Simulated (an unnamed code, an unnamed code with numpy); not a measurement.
# InP: band edges, effective masses and transport, part 2 of 2

Wanted: the gap, valleys, effective masses and constant-relaxation-time transport of InP.

unnamed code; DFT r2SCAN, scalar-relativistic, plane waves, PAW; PAW set soft_1.

So far, gap on the ground-state mesh (eV): step 2 (a first look on a coarse mesh) 1.14; step 3 (relaxing cell and atoms, k-mesh 8×8×8, smearing width 0.02 eV) 1.02. The relaxed cell has a = 5.908 Å (conventional setting).

## 5. Bands over the whole zone

A mesh of 18×18×18 points at fixed density shows where the extrema lie and feeds the interpolation.

Contents of input.yaml:

```yaml
crystal:
  lattice:
    - [0.0, 2.9538435848, 2.9538435848]
    - [2.9538435848, 0.0, 2.9538435848]
    - [2.9538435848, 2.9538435848, 0.0]
  atoms:
    - { symbol: P, position: [0.0, 0.0, 0.0] }
    - { symbol: In, position: [0.25, 0.25, 0.25] }
kpoints:
  mp_grid: { grid: [8, 8, 8] }
  band_path:
    path:
      - [[0.0, 0.0, 0.0], [-0.5, -0.5, 0.0], [-0.375, -0.375, 0.25]]
      - [[-0.375, 0.0, 0.375], [0.0, 0.0, 0.0], [0.0, 0.0, 0.5], [-0.5, -0.25, 0.25], [-0.5, -0.5, 0.0]]
    npoints: 8
hamiltonian:
  xc: r2scan
  pseudopotentials: { kind: paw, paw: { folder: soft_1 } }
scf:
  occupations: { method: gaussian, width: 0.01 }
  n_extra_bands: 8
output:
  eigenvalues: true
  boltztrap: { nscf_kmesh: [18, 18, 18] }
checkpoint:
  read: start.run
  write: ck
  compress: false
  write_wavefunctions: false
  write_every: 100000
```

Launch:

```console
$ dft run input.yaml --threads 4 --pin off --max-ram 9216MiB --backend cpu --events-out ev --progress --plain --runs-dir out
```

Numbers of over 12 decimals in the logs are rounded to 6 here.

Output:

```text
[...]
Crystal: 2 atoms, lattice volume = 51.546 Å³
Basis set: ecut = 500 eV, 1363 PW (Γ), exchange–correlation on 128×128×128 points (64 copies of the dense FFT grid, shifted against one another)
Bands: 17, of which v1, the nominal top of the filled ones, is band 9 counted from 1 (8 counted from 0)
Symmetry: 24 space group operations
[...]
k-points: 29 of 512 (time reversal used)
[...]
Stability of the state it starts from, as read at its close in the unpolarized treatment: not read negative (Ritz values of 1 − χ₀K, real part plus size of imaginary part, from 0.89 to 1.4, by its mixing steps under the symmetry group of the SCF that read it)
[...]
SCF iter   3: F=-6371.800515 eV  HF=-6371.800515 eV  |F-HF|=1.86e-9  |Δ(HF+E_count)|=   3.06e-9  Δρ=2.53e-6  dr2=2.47e-9  dr2_τ=1.45e-10  ethr=5.35e-11  ⟨swp⟩=1.0  Hψ=1279  notcnv=0
SCF 1 converged in 3 iterations: F = -6371.800515 eV  dr2 = 2.47e-9
[...]
NSCF: frozen V_eff on 50 k-points
[...]
SCF converged after 3 iterations
Free energy (F): -6371.800515 eV
[...]
Internal energy: -6371.800515 eV  (E = F + TS)
E sigma→0 (E₀):  -6371.800515 eV
Fermi energy:    7.063447 eV
[...]
--- Band table (eV; the first three rows and the last of 29) ---
  k-point 0: bands = [... 5 lower, -5.2816, 6.5525, 6.5525, 6.5525, 7.5743, 10.9771, 10.9771, 10.9771, ... 4 higher]
  k-point 1: bands = [... 5 lower, -5.1007, 5.0545, 6.3685, 6.3685, 8.4851, 11.1256, 11.2566, 11.2566, ... 4 higher]
  k-point 2: bands = [... 5 lower, -4.5977, 3.1134, 5.9975, 5.9975, 8.6483, 11.6835, 11.6835, 12.2290, ... 4 higher]
  k-point 28: bands = [... 5 lower, -2.8361, 0.9390, 3.5924, 3.6573, 11.1221, 11.2363, 12.5240, 13.1259, ... 4 higher]
```

Elapsed: 12 s, on 4 threads of AMD EPYC (Zen 3), shared host; peak memory 0.48 GiB.

The electronic bands at the labelled points (eV, zero at the Fermi level of the run; v1 is the highest filled band, c1 the lowest empty one):

| point | v3 | v2 | v1 | c1 | c2 | c3 | c4 |
| --- | --- | --- | --- | --- | --- | --- | --- |
| Γ | -0.51 | -0.51 | -0.51 | 0.51 | 3.91 | 3.91 | 3.91 |
| X | -6.28 | -2.84 | -2.84 | 1.53 | 2.02 | 9.21 | 9.61 |
| U | -6.13 | -3.81 | -2.46 | 2.13 | 4.18 | 7.42 | 7.44 |
| jump to K | -6.13 | -3.81 | -2.46 | 2.13 | 4.18 | 7.42 | 7.44 |
| Γ | -0.51 | -0.51 | -0.51 | 0.51 | 3.91 | 3.91 | 3.91 |
| L | -6.26 | -1.48 | -1.48 | 1.28 | 4.63 | 4.63 | 6.98 |
| W | -6.12 | -3.47 | -3.41 | 4.06 | 4.17 | 5.46 | 6.06 |
| X | -6.28 | -2.84 | -2.84 | 1.53 | 2.02 | 9.21 | 9.61 |

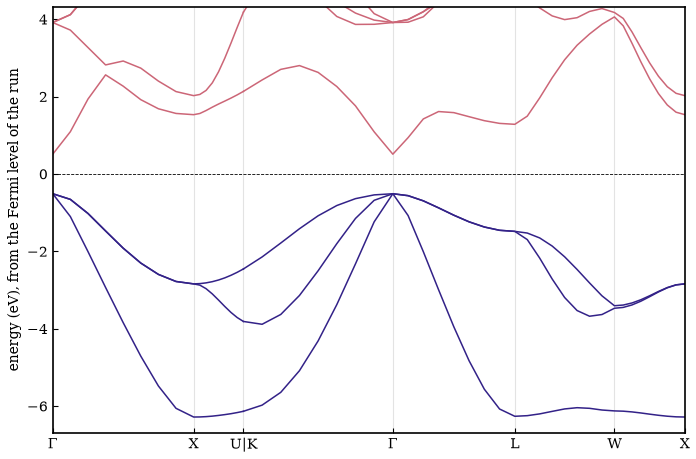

Electronic bands along the path; lines of filled and empty bands in two colours.

On this path the gap is direct, 1.02 eV, with the valence top at Γ and the conduction bottom at Γ.

## 6. Curvature at the band edges

Central differences along 13 directions give the curvature at each extremum. Two step lengths are used, which the caption names.

input.yaml, the sections that differ from step 5:

```yaml
kpoints:
  mp_grid: { grid: [8, 8, 8] }
output:
  eigenvalues: true
  eigenstates:
    kpoints:
      - [0.0, 0.0, 0.0]
      - [0.0, 0.00376095, 0.00376095]
      - [0.00376095, 0.0, 0.00376095]
      - [0.00376095, 0.00376095, 0.0]
      - [0.002659394, 0.002659394, 0.005318787]
      - [-0.002659394, 0.002659394, 0.0]
      - [0.002659394, 0.005318787, 0.002659394]
      - [-0.002659394, 0.0, 0.002659394]
      [... 151 more points cut here ...]
# crystal, hamiltonian, scf, checkpoint: as in step 5
```

Output:

```text
[...]
Crystal: 2 atoms, lattice volume = 51.546 Å³
Basis set: ecut = 500 eV, 1363 PW (Γ), exchange–correlation on 128×128×128 points (64 copies of the dense FFT grid, shifted against one another)
Bands: 17, of which v1, the nominal top of the filled ones, is band 9 counted from 1 (8 counted from 0)
Symmetry: 24 space group operations
[...]
k-points: 29 of 512 (time reversal used)
[...]
SCF iter   3: F=-6371.800515 eV  HF=-6371.800515 eV  |F-HF|=1.86e-9  |Δ(HF+E_count)|=   3.06e-9  Δρ=2.53e-6  dr2=2.47e-9  dr2_τ=1.45e-10  ethr=5.35e-11  ⟨swp⟩=1.0  Hψ=1279  notcnv=0
SCF 1 converged in 3 iterations: F = -6371.800515 eV  dr2 = 2.47e-9
[...]
SCF converged after 3 iterations
Free energy (F): -6371.800515 eV
[...]
Internal energy: -6371.800515 eV  (E = F + TS)
E sigma→0 (E₀):  -6371.800515 eV
Fermi energy:    7.063447 eV
[...]
--- Band table (eV; the first three rows and the last of 29) ---
  k-point 0: bands = [... 5 lower, -5.2816, 6.5525, 6.5525, 6.5525, 7.5743, 10.9771, 10.9771, 10.9771, ... 4 higher]
  k-point 1: bands = [... 5 lower, -5.1007, 5.0545, 6.3685, 6.3685, 8.4851, 11.1256, 11.2566, 11.2566, ... 4 higher]
  k-point 2: bands = [... 5 lower, -4.5977, 3.1134, 5.9975, 5.9975, 8.6483, 11.6835, 11.6835, 12.2290, ... 4 higher]
  k-point 28: bands = [... 5 lower, -2.8361, 0.9390, 3.5924, 3.6573, 11.1221, 11.2363, 12.5240, 13.1259, ... 4 higher]
```

Wall time 9.3 s (4 threads); peak memory 0.47 GiB.

Numbers from this step:

| Property | Result |
| --- | --- |
| gap | 1.022 eV |
| least direct gap at the extrema | 1.022 eV |

Principal masses from central differences at 0.008 and 0.03 1/Å; none where several bands meet, where no mass tensor could be fitted or where the gap at the point is too small for a parabola. Band extrema:

| band | point | k1 | k2 | k3 | valleys in the zone | degeneracy | E - E_VBM (eV) | direct gap there (eV) | m1 (m_e) | m2 (m_e) | m3 (m_e) | DOS mass of one valley (m_e) | conductivity mass (m_e) | non-parabolicity (1/eV) |
| --- | --- | --- | --- | --- | --- | --- | --- | --- | --- | --- | --- | --- | --- | --- |
| conduction | Γ | 0 | 0 | 0 | 1 | 1 | 1.022 | 1.022 | 0.0727 | 0.0727 | 0.0727 | 0.0727 | 0.0727 | 1.1 |
| conduction | L | 0 | 0 | -0.5 | 4 | 1 | 1.794 | 2.767 | 0.145 | 0.145 | 2.06 | 0.351 | 0.21 | - |
| valence | Γ | 0 | 0 | 0 | 1 | 3 | 0 | 1.022 | - | - | - | - | - | - |

Cartesian directions of the cell. Directional masses, by row:

| band | point | branch from the edge | offset from the edge (eV) | m along 100 (m_e) | m along 010 (m_e) | m along 001 (m_e) | m along 110 (m_e) | m along 101 (m_e) | m along 011 (m_e) | m along 111 (m_e) |
| --- | --- | --- | --- | --- | --- | --- | --- | --- | --- | --- |
| conduction | Γ | 1 | 0 | 0.0727 | 0.0727 | 0.0727 | 0.0727 | 0.0727 | 0.0727 | 0.0728 |
| conduction | L | 1 | 0 | 0.21 | 0.21 | 0.21 | 0.381 | 0.145 | 0.145 | 0.161 |
| valence | Γ | 1 | 0 | 0.438 | 0.438 | 0.438 | 2.56 | 2.56 | 2.56 | 0.98 |
| valence | Γ | 2 | 0 | 0.438 | 0.438 | 0.438 | 0.438 | 0.438 | 0.438 | 0.98 |
| valence | Γ | 3 | 0 | 0.0723 | 0.0723 | 0.0723 | 0.0636 | 0.0636 | 0.0636 | 0.0612 |

The band alignment (eV, zero at the valence-band maximum):

|  | energy (eV) |
| --- | --- |
| conduction Γ | 1.02 |
| conduction L | 1.79 |
| valence Γ | 0.00 |
| valence Γ | 0.00 |
| valence Γ | 0.00 |

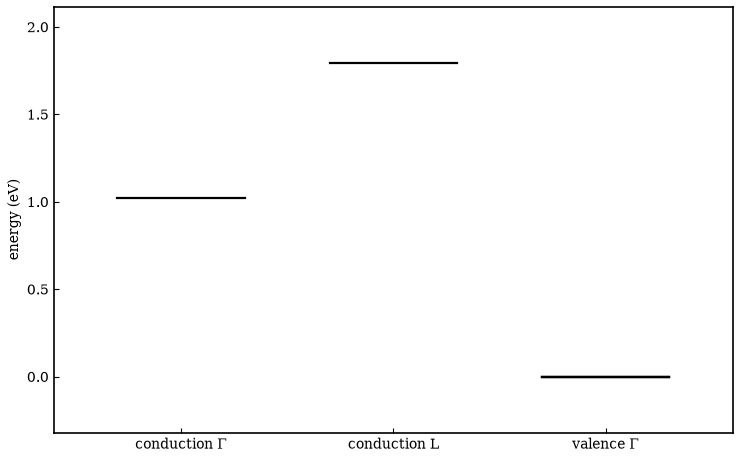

Band alignment.

The refined gap is 1.022 eV, within a few meV of the value on the ground-state mesh. The valence top is threefold here, which spin–orbit coupling would split.

## 7. Transport from the interpolated bands

Boltzmann transport with one relaxation time: doping only moves the chemical potential, and τ drops out of the Seebeck and Hall coefficients.

This step: DFT r2SCAN, scalar-relativistic, plane waves, PAW; PAW set soft_1 (unnamed code with numpy post-processing).

This step gave:

| Quantity | Value |
| --- | --- |
| hole density-of-states mass at 300 K | 1.36 m_e, all valleys |
| electron density-of-states mass at 300 K | 0.0807 m_e, all valleys; rough where light |
| gap used | 1.022 eV |

Rigid bands, constant relaxation time; rows that the mesh does not resolve are left out; x, y and z agree. Transport, by row, the first 40 of 42 rows:

| T (K) | doping (cm^-3, + holes) | mu - E_VBM (eV) | S x (uV/K) | sigma/tau x (1/(Ω m s)) | kappa_e/tau x (W/(m K s)) | S² sigma/tau x (W/(m K² s)) | R_H, B along z (cm³/C) | Lorenz number (1e-8 V²/K²) | conductivity mass (m_e) | minority/majority carriers | mean S with tau ~ 1/DOS (uV/K) |
| --- | --- | --- | --- | --- | --- | --- | --- | --- | --- | --- | --- |
| 300 | -1.00e21 | 2.046 | -36.1 | 9.66e19 | 7.22e14 | 1.26e11 | -0.00498 | 2.49 | 0.292 | 1.70e-36 | 5.1 |
| 300 | -3.00e20 | 1.854 | -47.1 | 3.23e19 | 2.55e14 | 7.18e10 | -0.018 | 2.63 | 0.262 | 9.40e-33 | 32 |
| 300 | -1.00e20 | 1.619 | -17.3 | 1.42e19 | 1.04e14 | 4.22e9 | -0.0604 | 2.44 | 0.199 | 2.50e-28 | 3.8 |
| 300 | -3.00e19 | 1.358 | -31.8 | 6.24e18 | 4.48e13 | 6.29e9 | -0.207 | 2.39 | 0.136 | 2.10e-23 | -15.5 |
| 300 | 1.00e17 | 0.1548 | 755.4 | 5.72e15 | 3.27e10 | 3.27e9 | 73.7 | 1.9 | 0.492 | 1.60e-14 | 693.1 |
| 300 | 1.00e18 | 0.0951 | 557.1 | 5.73e16 | 3.27e11 | 1.78e10 | 7.36 | 1.9 | 0.492 | 1.60e-16 | 495.2 |
| 300 | 3.00e18 | 0.0663 | 462.9 | 1.72e17 | 9.81e11 | 3.69e10 | 2.45 | 1.9 | 0.491 | 1.70e-17 | 401.5 |
| 300 | 1.00e19 | 0.0337 | 360.4 | 5.77e17 | 3.27e12 | 7.49e10 | 0.727 | 1.89 | 0.489 | 1.40e-18 | 301.3 |
| 300 | 3.00e19 | 0.0014 | 268.9 | 1.75e18 | 9.85e12 | 1.27e11 | 0.236 | 1.87 | 0.482 | 1.40e-19 | 216.2 |
| 300 | 1.00e20 | -0.0423 | 172.7 | 6.01e18 | 3.37e13 | 1.79e11 | 0.0662 | 1.87 | 0.469 | 7.60e-21 | 137.1 |
| 300 | 3.00e20 | -0.104 | 93.1 | 1.82e19 | 1.12e14 | 1.58e11 | 0.0204 | 2.06 | 0.464 | 2.30e-22 | 69.3 |
| 300 | 1.00e21 | -0.2358 | 44 | 5.53e19 | 3.93e14 | 1.07e11 | 0.00564 | 2.37 | 0.509 | 4.30e-25 | 24.1 |
| 600 | -1.00e21 | 2.029 | -71.2 | 9.45e19 | 1.40e15 | 4.79e11 | -0.00498 | 2.47 | 0.298 | 1.10e-18 | 2.8 |
| 600 | -3.00e20 | 1.83 | -82.9 | 3.23e19 | 5.80e14 | 2.22e11 | -0.0181 | 3 | 0.262 | 1.80e-16 | 50.9 |
| 600 | -1.00e20 | 1.606 | -43.2 | 1.40e19 | 2.30e14 | 2.61e10 | -0.061 | 2.74 | 0.201 | 4.10e-14 | 11 |
| 600 | -3.00e19 | 1.346 | -62.2 | 6.05e18 | 8.32e13 | 2.34e10 | -0.21 | 2.29 | 0.14 | 2.10e-11 | -19.4 |
| 600 | -1.00e19 | 1.187 | -107.5 | 2.48e18 | 3.12e13 | 2.86e10 | -0.634 | 2.1 | 0.114 | 1.30e-9 | -50.7 |
| 600 | -1.00e18 | 1.001 | -268.4 | 2.87e17 | 3.19e12 | 2.07e10 | -6.33 | 1.85 | 0.0981 | 4.90e-7 | -212.7 |
| 600 | -1.00e17 | 0.8735 | -462 | 2.93e16 | 3.19e11 | 6.25e9 | -63.3 | 1.81 | 0.0963 | 5.70e-5 | -406.6 |
| 600 | 1.00e17 | 0.3686 | 836.4 | 5.88e15 | 6.61e10 | 4.11e9 | 63.9 | 1.87 | 0.479 | 5.80e-5 | 746.2 |
| 600 | 1.00e18 | 0.2494 | 638.7 | 5.88e16 | 6.14e11 | 2.40e10 | 6.4 | 1.74 | 0.48 | 5.80e-7 | 591.7 |
| 600 | 3.00e18 | 0.1923 | 544.1 | 1.76e17 | 1.84e12 | 5.22e10 | 2.13 | 1.74 | 0.48 | 6.40e-8 | 497.7 |
| 600 | 1.00e19 | 0.1292 | 440.6 | 5.88e17 | 6.16e12 | 1.14e11 | 0.638 | 1.75 | 0.479 | 5.70e-9 | 394.7 |
| 600 | 3.00e19 | 0.0697 | 346.6 | 1.76e18 | 1.86e13 | 2.12e11 | 0.211 | 1.76 | 0.479 | 6.00e-10 | 302.2 |
| 600 | 1.00e20 | -0.0016 | 245.4 | 5.89e18 | 6.36e13 | 3.55e11 | 0.0621 | 1.8 | 0.478 | 4.50e-11 | 204.5 |
| 600 | 3.00e20 | -0.0836 | 158.5 | 1.75e19 | 2.02e14 | 4.39e11 | 0.0199 | 1.93 | 0.483 | 3.10e-12 | 121.7 |
| 600 | 1.00e21 | -0.2261 | 85.1 | 5.47e19 | 7.22e14 | 3.96e11 | 0.00554 | 2.2 | 0.515 | 5.90e-14 | 52.7 |
| 900 | -3.00e20 | 1.792 | -115.2 | 3.20e19 | 9.38e14 | 4.24e11 | -0.0184 | 3.26 | 0.265 | 7.30e-11 | 48.8 |
| 900 | -1.00e20 | 1.574 | -81.2 | 1.38e19 | 4.07e14 | 9.08e10 | -0.0618 | 3.29 | 0.205 | 3.70e-9 | 10.9 |
| 900 | -3.00e19 | 1.324 | -96.5 | 5.75e18 | 1.25e14 | 5.36e10 | -0.214 | 2.41 | 0.147 | 3.10e-7 | -34 |
| 900 | -1.00e19 | 1.157 | -152.4 | 2.30e18 | 4.32e13 | 5.33e10 | -0.646 | 2.09 | 0.123 | 8.00e-6 | -84.2 |
| 900 | -3.00e18 | 1.026 | -237.8 | 7.52e17 | 1.32e13 | 4.25e10 | -2.15 | 1.95 | 0.112 | 1.40e-4 | -170.6 |
| 900 | -1.00e18 | 0.9283 | -325.8 | 2.58e17 | 4.58e12 | 2.74e10 | -6.44 | 1.97 | 0.109 | 0.0015 | -259.8 |
| 900 | -1.00e17 | 0.7543 | -468.8 | 3.07e16 | 2.27e12 | 6.75e9 | -53.2 | 8.22 | - | 0.13 | -443.9 |
| 900 | 1.00e17 | 0.593 | 304 | 1.03e16 | 5.44e12 | 9.54e8 | -38.6 | 58.5 | - | 0.13 | -589 |
| 900 | 1.00e18 | 0.4246 | 676.7 | 5.78e16 | 1.86e12 | 2.65e10 | 5.7 | 3.58 | 0.488 | 0.0016 | 152.5 |
| 900 | 3.00e18 | 0.3393 | 592.5 | 1.72e17 | 3.06e12 | 6.04e10 | 1.99 | 1.98 | 0.492 | 1.80e-4 | 471 |
| 900 | 1.00e19 | 0.2452 | 490.1 | 5.73e17 | 9.26e12 | 1.38e11 | 0.601 | 1.8 | 0.492 | 1.60e-5 | 436.4 |
| 900 | 3.00e19 | 0.1579 | 396.1 | 1.72e18 | 2.76e13 | 2.69e11 | 0.2 | 1.79 | 0.493 | 1.80e-6 | 348.8 |
| 900 | 1.00e20 | 0.0572 | 294.1 | 5.70e18 | 9.32e13 | 4.93e11 | 0.0593 | 1.82 | 0.494 | 1.40e-7 | 248.6 |

Mean of the diagonal. Table of Seebeck coefficient by p-type doping:

| p-type doping (cm^-3) | 300 K (μV/K) | 600 K (μV/K) | 900 K (μV/K) |
| --- | --- | --- | --- |
| 1.0e17 | 755 | 836 | 304 |
| 1.0e18 | 557 | 639 | 677 |
| 3.0e18 | 463 | 544 | 592 |
| 1.0e19 | 360 | 441 | 490 |
| 3.0e19 | 269 | 347 | 396 |
| 1.0e20 | 173 | 245 | 294 |
| 3.0e20 | 93.1 | 158 | 205 |
| 1.0e21 | 44 | 85.1 | 121 |

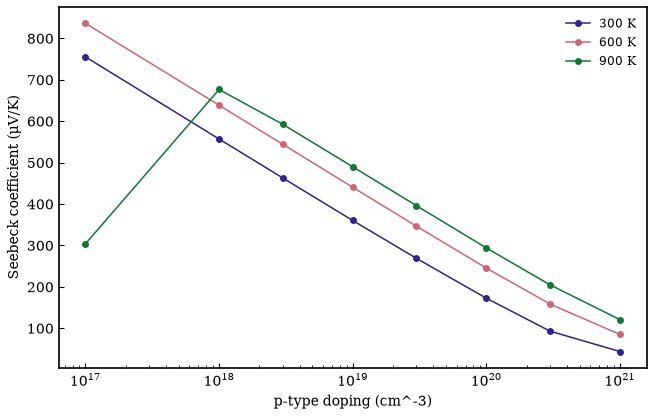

Seebeck coefficient against p-type doping.

Density of states against energy, zero at the valence-band maximum; read off at these points:

| energy (eV) | density of states (states/eV/cell) |
| --- | --- |
| -1.500 | 1.65 |
| -1.460 | 1.67 |
| -1.250 | 1.53 |
| -1.000 | 1.62 |
| -0.750 | 0.899 |
| -0.500 | 0.569 |
| -0.250 | 0.358 |
| 0.000 | 0.016 |
| 0.250 | 0 |
| 0.500 | 0 |
| 0.750 | 0 |
| 1.000 | 0 |
| 1.250 | 0.006 |
| 1.500 | 0.013 |
| 1.750 | 0.033 |
| 2.000 | 0.196 |
| 2.250 | 0.623 |
| 2.500 | 0.919 |

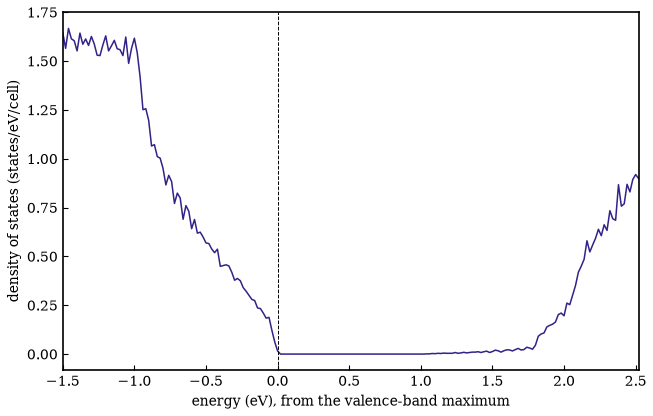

Density of states, plotted against energy.

The hot, lightly doped rows show conduction by both carriers. Its onset is set by the gap, which a semilocal level does not get right.

Settings: bands on 18×18×18 points, 1247 star functions (5 a point), sums on 108×108×108; no shift of the gap.

The thermal density-of-states mass of electrons, 0.081 mₑ, agrees with 0.073 mₑ from the curvature and the valley count.

## 8. Summary of results

| Item | Value |
| --- | --- |
| gap | 1.022 eV, direct |
| valence-band maximum | Γ |
| conduction-band minimum | Γ |
| electron masses (mₑ) | 0.0727, 0.0727, 0.0727 |
| hole masses along [100], from the top branch down (mₑ) | 0.438, 0.438, 0.0723 |
| hole masses along [111], from the top branch down (mₑ) | 0.98, 0.98, 0.0612 |
| Seebeck coefficient at 300 K, p-type 1e19 cm⁻³ (x, y, z) | 360, 360, 360 µV/K |

What this shows: InP has a direct gap of 1.02 eV at this level, from Γ to Γ, with conductivity masses of 0.073 mₑ (from the curvature) for electrons and 0.49 mₑ (thermal average) for holes. The conduction valley is nearly isotropic. It turns non-parabolic quickly (1.1 per eV), so the mass rises with filling. The valence top is 3-fold degenerate, so holes have several branches whose masses depend on direction. Spin–orbit coupling, left out here, would split a branch off, which lowers the hole density of states and the p-type Seebeck coefficient. At 1e20 cm⁻³ and 300 K the power factor over τ is larger for holes, by a factor of 42; equal relaxation times are assumed, which favours heavy bands. At low doping and high temperature, carriers excited across this gap cut the Seebeck coefficient and raise the Lorenz number. In a two-band k·p picture mₑ/m* = 1 + E_P/E_g, which gives a Kane energy of 13 eV: the mass scales with the gap, so a level that opens the gap makes the electrons heavier. Between 1e17 and 1e18 cm⁻³ the Seebeck coefficient of holes falls by 198 µV/K, the (k/e) ln 10 = 198 µV/K a decade of a non-degenerate gas. The Lorenz number goes from 1.90 there (1.86 for one parabolic band at constant τ) to 2.37 at 1e21 cm⁻³, near the degenerate limit of 2.44, in 1e-8 V²/K². Semilocal functionals usually give gaps that are too small, and light masses that are too light along with them. Spin–orbit coupling is left out, which can shift and split bands of the heavier elements. The PAW files were made for PBE, whichever functional acts on the valence electrons.

[Launcher and loader lines and one remark on files are left out of these logs.]

[Logs are printed without paths, hosts, clocks, repeated set-up lines and the standing remarks that a program may print on its own settings, such as how far it seeks lower states.]

[Hosts, paths, dates, database ids (printed as entryN), source tags and the programs' standing remarks are cut or masked in the printed files.]
